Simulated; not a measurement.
**Run report: Sr, single-point calculation**

Sr (1 atom in the cell), computed with DFT, PBE, norm-conserving pseudopotentials, the program's default files, scalar-relativistic, no spin polarisation.

It belongs to a series of runs on one base structure; here: norm-conserving files.

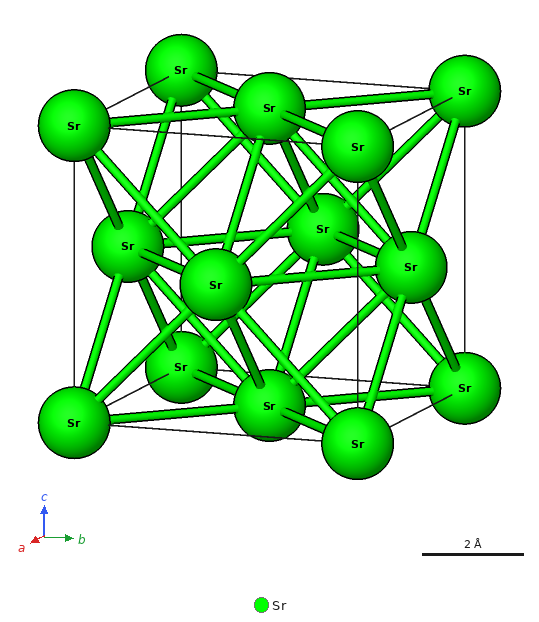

**Figure 1.** The structure as given in the input (ball-and-stick view of the cell 4 times as large as that of the calculation, set on its symmetry axes, seen slightly off an axis). Near neighbours in the crystal (not all of them lie inside the picture): Sr has 12 Sr at 4.26 Å.

### The input
```yaml
crystal:
  lattice:
    - [0.0, 3.0147270661, 3.0147270661]
    - [3.0147270661, 0.0, 3.0147270661]
    - [3.0147270661, 3.0147270661, 0.0]
  atoms:
    - { symbol: Sr, position: [0.0, 0.0, 0.0] }
kpoints:
  mp_grid: { grid: [14, 14, 14] }
scf:
  occupations: { method: fermi_dirac, width: 0.05 }
hamiltonian:
  xc: pbe
  pseudopotentials: { kind: nc }
output:
  forces: true
  stress: true
  eigenvalues: true
```

Run as:
```bash
dft run input.yaml --threads 1 --pin off --max-ram 3072MiB --backend cpu --events-out ev --progress --plain --runs-dir out
```

### Log
```
Engine: dft, aarch64-unknown-linux-gnu
Pseudopotentials: kind: nc
Pseudopotential: Sr, nc, valence charge 10, recommended cutoff 925.187132 eV (normal), Sr.nc.paw (PseudoDojo's, or run here from an input of PseudoDojo's: the run reads no file of this project's for it)
Functional definition: PBE
  parameter kappa = 0.804
  parameter beta = 0.06672455060314922
  exchange = pbe_x(kappa = kappa, mu = beta*pi^2/3)
  correlation = pbe_c(beta = beta)
Crystal: 1 atoms, lattice volume = 54.799 Å³
Basis set: ecut = 925.187132 eV, 3479 PW (Γ), exchange–correlation on 90×90×90 points (8 copies of the dense FFT grid, shifted against one another)
Bands: 9, of which v1, the nominal top of the filled ones, is band 5 counted from 1 (4 counted from 0)
Symmetry: 48 space group operations
Space group: Fm-3m (ITA 225), of the structure as read, at distance tolerance 3.8e-5 Å
k-points: 104 of 2744
Non-local potential: Sr, projectors of the file, l = 0: 2, l = 1: 2, l = 2: 2
Initial density: superposition of atomic densities (chi_scale 0.1, normalization cell)
Initial wavefunctions: pseudopotential atomic-orbital guess
Functional: x = pbe(κ = 0.804, μ = 0.2195149727645171), c = pbe(β = 0.06672455060314922)
SCF iter   1: F=—  HF=-931.543877 eV  |F-HF|=—  |Δ(HF+E_count)|=         —  Δρ=5.00e-3  dr2=1.83e-2  ethr=3.10e-3  ⟨swp⟩=6.2  Hψ=8231  notcnv=0
preconditioner: auto → none  [metal: Δε(μ)=0.017 eV  Ē_g=3.520 eV  σ=0.050 eV  W_gap=0.08  n_scr=8 (ndim 8)  ℏωp=7.1 eV  f_vac=0.000  D(μ)=1.33/eV (n_scr^D=14)  sad-step TF]
SCF iter   2: F=—  HF=-931.548251 eV  |F-HF|=—  |Δ(HF+E_count)|=   4.37e-3  Δρ=3.44e-3  dr2=1.02e-2  ethr=1.83e-4  ⟨swp⟩=2.0  Hψ=2063  notcnv=0
SCF iter   3: F=—  HF=-931.550521 eV  |F-HF|=—  |Δ(HF+E_count)|=   2.27e-3  Δρ=8.84e-4  dr2=8.49e-4  ethr=1.02e-4  ⟨swp⟩=2.2  Hψ=1338  notcnv=0
SCF iter   4: F=—  HF=-931.550541 eV  |F-HF|=—  |Δ(HF+E_count)|=   1.95e-5  Δρ=3.68e-4  dr2=4.15e-5  ethr=8.49e-6  ⟨swp⟩=1.8  Hψ=1180  notcnv=0
SCF iter   5: F=—  HF=-931.550557 eV  |F-HF|=—  |Δ(HF+E_count)|=   1.60e-5  Δρ=3.97e-5  dr2=4.43e-7  ethr=4.15e-7  ⟨swp⟩=2.1  Hψ=1416  notcnv=0
SCF iter   6: F=-931.550557 eV  HF=-931.550557 eV  |F-HF|=4.25e-9  |Δ(HF+E_count)|=   1.52e-7  Δρ=6.71e-6  dr2=1.18e-8  ethr=1.00e-9  ⟨swp⟩=8.9  Hψ=6636  notcnv=0
SCF 1 converged in 6 iterations: F = -931.550557 eV  dr2 = 1.18e-8
SCF converged after 6 iterations
Free energy (F): -931.550557 eV
Harris-Foulkes:  -931.550557 eV  (|F-HF|=4.25e-9)
Internal energy: -931.539643 eV  (E = F + TS)
E sigma→0 (E₀):  -931.545100 eV
Entropy (-TS):   -0.010914 eV (-10.914 meV/atom)
Fermi energy:    5.163155 eV
--- Per-component energies (eV) ---
  E_band       = -135.474714
  E_kinetic    = 247.237586
  E_local      = -730.586490  (includes V_loc(G=0)·N_el)
  E_nonlocal   = 137.329217
  E_hartree    = 188.181491
  E_xc         = -226.219145
  E_vxc        = -165.817303  (∫ρ·V_xc dr)
  E_ewald      = -547.482301
  E_smearing   = -0.010914  (= −TS)
  E_closure    = 0.000000  (closes the sum)
  Σ components = -931.550557   (vs F -931.550557, Δ=0.00e0)
--- Forces (eV/Å), atoms counted from 1 ---
  atom   1  Sr    -0.00000000    -0.00000000     0.00000000
  max |Σ_I F_I| component: 1.31e-31 eV/Å
--- Stress (GPa, compression-positive) ---
        0.005113      -0.000000      -0.000000
       -0.000000       0.005113      -0.000000
       -0.000000      -0.000000       0.005113
  P = ⅓ Tr σ = 0.0051 GPa (0.051 kbar)
--- Band table (eV; the first three rows and the last of 104) ---
  k-point 0: bands = ["-31.4412", "-13.3255", "-13.3255", "-13.3255", "1.5047", "7.5126", "7.5126", "7.5126", "8.9862"]
  k-point 1: bands = ["-31.4405", "-13.3356", "-13.3269", "-13.3269", "1.5873", "7.3798", "7.5522", "7.5522", "8.9311"]
  k-point 2: bands = ["-31.4386", "-13.3638", "-13.3307", "-13.3307", "1.8292", "7.0491", "7.6419", "7.6419", "8.8286"]
  k-point 103: bands = ["-31.4224", "-13.4681", "-13.4426", "-13.3997", "5.1687", "5.7174", "5.8687", "7.5134", "10.3424"]
```

### Summary

```tsv
quantity	value
outcome	converged
space group (tolerance 0.01 Å)	Fm-3m (225)
electrons treated	10
free energy	−931.5506 eV
Fermi energy	5.163 eV
pressure	0.01 GPa
largest force (length of the vector)	under 0.001 eV/Å
hardware	1 thread of Arm Neoverse V2, 128 GiB of memory available, shared host
wall time	6.8 s
peak memory	0.41 GiB
```
